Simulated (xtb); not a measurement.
Geometry relaxation of WNH3SO2 (part 1 of 5)

System: WNH3SO2.
Method: GFN-FF (xtb 6.7.1 later snapshot).

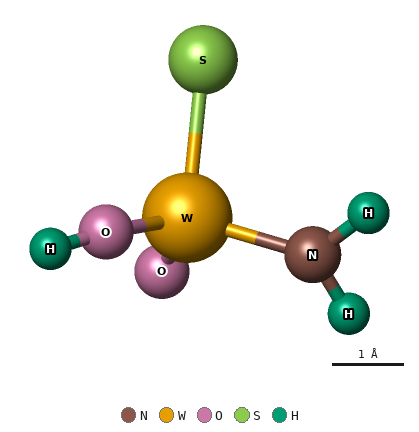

Fig. 1: The starting structure (ball-and-stick view, seen at a tilt). Sticks mark near contacts.

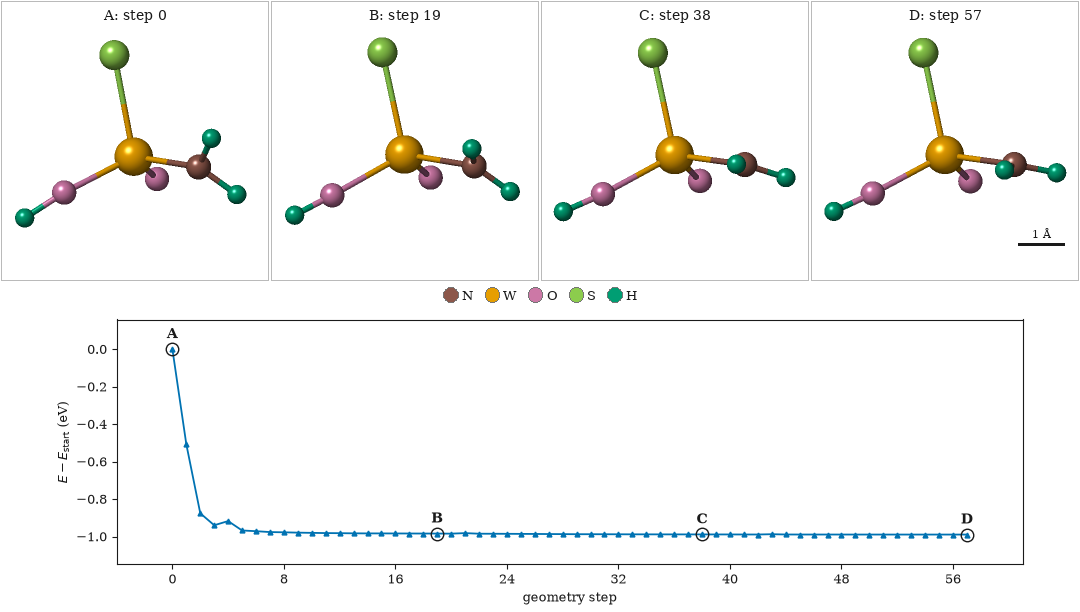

Fig. 2: Frames of the relaxation (ball-and-stick view, seen at a tilt) above the curves, on which the letters mark them (steps are counted from 0).

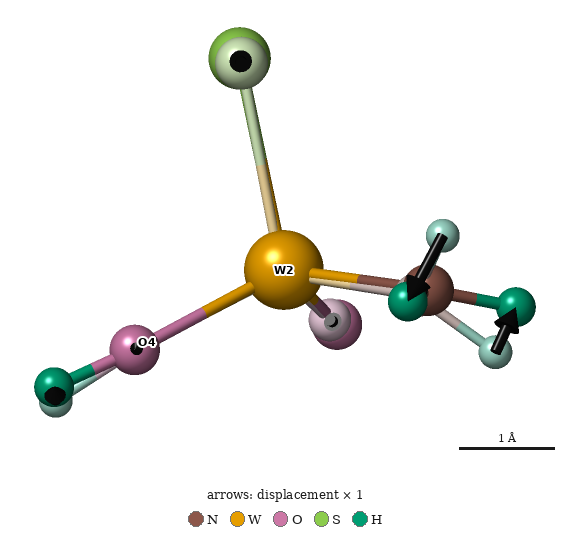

Fig. 3: Start (faint) and end (solid) with the displacements as black arrows, at true length (ball-and-stick view, seen at a tilt). The two geometries are laid on each other by the best rigid fit. The energy falls by 0.990 eV in 57 geometry steps. The largest move after the best rigid fit is that of H6, 0.81 Å. By element the largest moves are H 0.81 Å, S 0.28 Å, O 0.20 Å, N 0.15 Å, W 0.06 Å. Among the contacts that change: W2–O3 1.568 → 1.798 Å, N1–W2 1.945 → 2.046 Å, N1–H6 1.094 → 1.002 Å, W2–O4 1.823 → 1.912 Å. Among the angles that change: H6–N1–H7 102.3° → 120.4°, W2–N1–H6 130.1° → 119.9°, W2–O4–H8 166.0° → 173.5°. (Atoms are counted from 1 in the order of the input.)

The input that produced these results follows, with the program's output.

## The input (mol.xyz)
```
8

N     -0.70393000     1.10992000     0.52580000
W      0.59204000    -0.23870000    -0.00845000
O      1.72754000    -0.32038000     1.06940000
O     -0.29420000    -1.78779000    -0.38052000
S      1.23486000     0.52199000    -2.03864000
H     -1.27300000     1.82088000    -0.08079000
H     -0.80634000     1.50014000     1.47694000
H     -0.62473000    -2.76500000    -0.43662000
```

## File .CHRG
```
0
```

## File .UHF
```
0
```

Launched with:
```bash
xtb mol.xyz --gfnff --opt extreme -P 1 | tee xtb.out
```

## The program's output
```
* xtb version 6.7.1
   ID    Z sym.   atoms
    1    7 N      1
    2   74 W      2
    3    8 O      3, 4
    4   16 S      5
    5    1 H      6-8

           -------------------------------------------------
          |                Calculation Setup                |
           -------------------------------------------------

          program call               : xtb mol.xyz --gfnff --opt extreme -P 1
          coordinate file            : mol.xyz
          omp threads                :                     1

          charge from .CHRG file: 0

          ==================== Thresholds ====================
          CN  :   150.00000
          rep :   500.00000
          disp:  2500.00000
          HB1 :   250.00000
          HB2 :   450.00000

          Pauling EN used:
          Z : 1  EN :  2.20
          Z : 7  EN :  3.04
          Z : 8  EN :  3.44
          Z :16  EN :  2.58
          Z :74  EN :  1.70
          electric field strengths (au): 0.000

           -------------------------------------------------
          |           Force Field Initialization            |
           -------------------------------------------------

          distances ...
          ----------------------------------------
          generating topology and atomic info file ...
          pair mat ...
          computing topology distances matrix with Floyd-Warshall algo ...
          making topology EEQ charges ...
          #fragments for EEQ constrain: 1
          ----------------------------------------
          generating topology and atomic info file ...
          pair mat ...
          computing topology distances matrix with Floyd-Warshall algo ...
          making topology EEQ charges ...
          #fragments for EEQ constrain: 1
          rings ...
          # BATM   22
          # H in HB   3

  atom   neighbors  erfCN metchar sp-hybrid imet pi  qest     coordinates
    1  N       3    2.77   0.00         2    0    0  -0.302   -1.330235    2.097445    0.993618
    2  W       4    3.49   0.01         3    2    0   0.462    1.118793   -0.451078   -0.015968
    3  O       1    0.98   0.00         2    0    0  -0.356    3.264577   -0.605430    2.020873
    4  O       2    1.90   0.00         3    0    0  -0.412   -0.555957   -3.378433   -0.719079
    5  S       1    0.98   0.00         2    0    0  -0.006    2.333547    0.986418   -3.852471
    6  H       1    0.96   0.01         0    0    0   0.174   -2.405621    3.440965   -0.152671
    7  H       1    0.98   0.00         0    0    0   0.174   -1.523762    2.834854    2.791012
    8  H       1    0.95   0.02         0    0    0   0.266   -1.180569   -5.225093   -0.825092

          #atoms :   8
          #bonds :   7
          #angl  :   10
          #tors  :   10
          #nmol  :   1
          #optfrag :   1
           -------------------------------------------------
          |                   G F N - F F                   |
          |          A general generic force-field          |
          |                  Version 1.0.3                  |
           -------------------------------------------------
          Number of HB bonds (bound hydrogen)     9
          Number of HB bonds (unbound hydrogen)   9
          Number of XB bonds                      0

 E+G (total)                   0 d,  0 h,  0 min,  0.000 sec
 distance/D3 list               ...        0 min,  0.000 sec (  1.296%)
 non bonded repulsion           ...        0 min,  0.000 sec (  4.675%)
 dCN                            ...        0 min,  0.000 sec (  8.780%)
 EEQ energy and q               ...        0 min,  0.000 sec ( 10.614%)
 D3                             ...        0 min,  0.000 sec (  9.707%)
 EEQ gradient                   ...        0 min,  0.000 sec (  2.708%)
 bonds                          ...        0 min,  0.000 sec (  8.635%)
 bend and torsion               ...        0 min,  0.000 sec ( 13.597%)
 bonded ATM                     ...        0 min,  0.000 sec (  2.975%)
 HB/XB (incl list setup)        ...        0 min,  0.000 sec ( 27.906%)

         :::::::::::::::::::::::::::::::::::::::::::::::::::::
         ::                     SUMMARY                     ::
         :::::::::::::::::::::::::::::::::::::::::::::::::::::
         :: total energy              -1.002490753521 Eh    ::
         :: gradient norm              0.181264985614 Eh/a0 ::
         ::.................................................::
         :: bond energy               -0.834551573767 Eh    ::
         :: angle energy               0.005531451269 Eh    ::
         :: torsion energy             0.005643585675 Eh    ::
         :: repulsion energy           0.056280897880 Eh    ::
         :: electrostat energy        -0.231520160550 Eh    ::
         :: dispersion energy         -0.003931031703 Eh    ::
         :: HB energy                 -0.000000018445 Eh    ::
         :: XB energy                  0.000000000000 Eh    ::
         :: bonded atm energy          0.000056096120 Eh    ::
         :: external energy            0.000000000000 Eh    ::
         :: add. restraining           0.000000000000 Eh    ::
         :: total charge              -0.000000000000 e     ::
         :::::::::::::::::::::::::::::::::::::::::::::::::::::

      -----------------------------------------------------------
     |                   =====================                   |
     |                        A N C O P T                        |
     |                   =====================                   |
     |               Approximate Normal Coordinate               |
     |                Rational Function Optimizer                |
      -----------------------------------------------------------

          ...................................................
          :                      SETUP                      :
          :.................................................:
          :   optimization level           extreme          :
          :   max. optcycles                   200          :
          :   ANC micro-cycles                  20          :
          :   degrees of freedom                18          :
          :.................................................:
          :   RF solver                   davidson          :
          :   write xtbopt.log                true          :
          :   linear?                        false          :
          :   energy convergence         0.5000000E-07 Eh   :
          :   grad. convergence          0.5000000E-04 Eh/α :
          :   maximum RF displ.          1.0000000          :
          :   Hlow (freq-cutoff)         0.1000000E-01      :
          :   Hmax (freq-cutoff)         5.0000000          :
          :   S6 in model hess.         20.0000000          :
          ...................................................

generating ANC from exact Hessian ...
Using GFN-FF Lindh-Hessian
 Shifting diagonal of input Hessian by    7.5178981925656582E-003
 Lowest  eigenvalues of input Hessian
    0.000000    0.000000    0.000000    0.000000    0.000000    0.000000
    0.010000    0.010878    0.011438    0.022823    0.024414    0.044276
    0.059566    0.089313    0.118099    0.153246    0.294816    0.386779
 Highest eigenvalues
    0.429660    0.632065    1.217622    1.385813    1.499993    2.146214

........................................................................
.............................. CYCLE    1 ..............................
........................................................................
     iter. time                 ...        0 min,  0.000 sec
 * total energy  :    -1.0024908 Eh     change        0.0000000E+00 Eh
   gradient norm :     0.1812650 Eh/α   predicted     0.0000000E+00 (   0.00%)
   displ. norm   :     0.1739632 α      lambda       -0.2351822E-01
   maximum displ.:     0.0870795 α      in ANC's #15, #16, #5, ...

........................................................................
.............................. CYCLE    2 ..............................
........................................................................
     iter. time                 ...        0 min,  0.000 sec
 * total energy  :    -1.0211650 Eh     change       -0.1867422E-01 Eh
   gradient norm :     0.1111659 Eh/α   predicted    -0.1211498E-01 ( -35.12%)
   displ. norm   :     0.3593954 α      lambda       -0.2402042E-01
   maximum displ.:     0.1826372 α      in ANC's #5, #4, #15, ...

........................................................................
.............................. CYCLE    3 ..............................
........................................................................
     iter. time                 ...        0 min,  0.000 sec
 * total energy  :    -1.0346843 Eh     change       -0.1351935E-01 Eh
   gradient norm :     0.0514981 Eh/α   predicted    -0.1356151E-01 (   0.31%)
   displ. norm   :     0.1644147 α      lambda       -0.3894984E-02
   maximum displ.:     0.0811195 α      in ANC's #3, #6, #12, ...

........................................................................
.............................. CYCLE    4 ..............................
........................................................................
     iter. time                 ...        0 min,  0.000 sec
 * total energy  :    -1.0370292 Eh     change       -0.2344867E-02 Eh
   gradient norm :     0.0336018 Eh/α   predicted    -0.2000137E-02 ( -14.70%)
   displ. norm   :     0.3091400 α      lambda       -0.2709950E-02
   maximum displ.:     0.2333403 α      in ANC's #2, #4, #1, ...

........................................................................
.............................. CYCLE    5 ..............................
........................................................................
     iter. time                 ...        0 min,  0.000 sec
 * total energy  :    -1.0362136 Eh     change        0.8156359E-03 Eh
   gradient norm :     0.0457906 Eh/α   predicted    -0.1484464E-02 (-282.00%)
   displ. norm   :     0.2019031 α      lambda       -0.3796300E-02
   maximum displ.:     0.1099396 α      in ANC's #4, #3, #2, ...

........................................................................
.............................. CYCLE    6 ..............................
........................................................................
     iter. time                 ...        0 min,  0.000 sec
 * total energy  :    -1.0380545 Eh     change       -0.1840985E-02 Eh
   gradient norm :     0.0120363 Eh/α   predicted    -0.1975530E-02 (   7.31%)
   displ. norm   :     0.0410369 α      lambda       -0.1680798E-03
   maximum displ.:     0.0296813 α      in ANC's #3, #5, #2, ...

........................................................................
.............................. CYCLE    7 ..............................
........................................................................
     iter. time                 ...        0 min,  0.000 sec
 * total energy  :    -1.0381958 Eh     change       -0.1412419E-03 Eh
   gradient norm :     0.0088810 Eh/α   predicted    -0.8417916E-04 ( -40.40%)
   displ. norm   :     0.1081090 α      lambda       -0.3215902E-03
   maximum displ.:     0.0884700 α      in ANC's #3, #5, #10, ...

........................................................................
.............................. CYCLE    8 ..............................
........................................................................
     iter. time                 ...        0 min,  0.000 sec
 * total energy  :    -1.0383687 Eh     change       -0.1728838E-03 Eh
   gradient norm :     0.0045065 Eh/α   predicted    -0.1626755E-03 (  -5.90%)
   displ. norm   :     0.0320215 α      lambda       -0.5804965E-04
   maximum displ.:     0.0165219 α      in ANC's #3, #6, #2, ...

........................................................................
.............................. CYCLE    9 ..............................
........................................................................
     iter. time                 ...        0 min,  0.000 sec
 * total energy  :    -1.0384143 Eh     change       -0.4561432E-04 Eh
   gradient norm :     0.0032469 Eh/α   predicted    -0.2905287E-04 ( -36.31%)
   displ. norm   :     0.1109802 α      lambda       -0.1086173E-03
   maximum displ.:     0.0663729 α      in ANC's #1, #3, #2, ...

........................................................................
.............................. CYCLE   10 ..............................
........................................................................
     iter. time                 ...        0 min,  0.000 sec
 * total energy  :    -1.0384820 Eh     change       -0.6773491E-04 Eh
   gradient norm :     0.0037749 Eh/α   predicted    -0.5497990E-04 ( -18.83%)
   displ. norm   :     0.0778248 α      lambda       -0.5277262E-04
   maximum displ.:     0.0542853 α      in ANC's #1, #2, #3, ...

........................................................................
.............................. CYCLE   11 ..............................
........................................................................
     iter. time                 ...        0 min,  0.000 sec
 * total energy  :    -1.0385231 Eh     change       -0.4103683E-04 Eh
   gradient norm :     0.0029103 Eh/α   predicted    -0.2654571E-04 ( -35.31%)
   displ. norm   :     0.1517554 α      lambda       -0.8263234E-04
   maximum displ.:     0.1153973 α      in ANC's #1, #3, #2, ...
```

Time and hardware: the xtb run behind this (8 atoms in its input) took 0.02 s of wall time on one thread of Arm Neoverse V2. The host was shared with other jobs, which can slow a run.
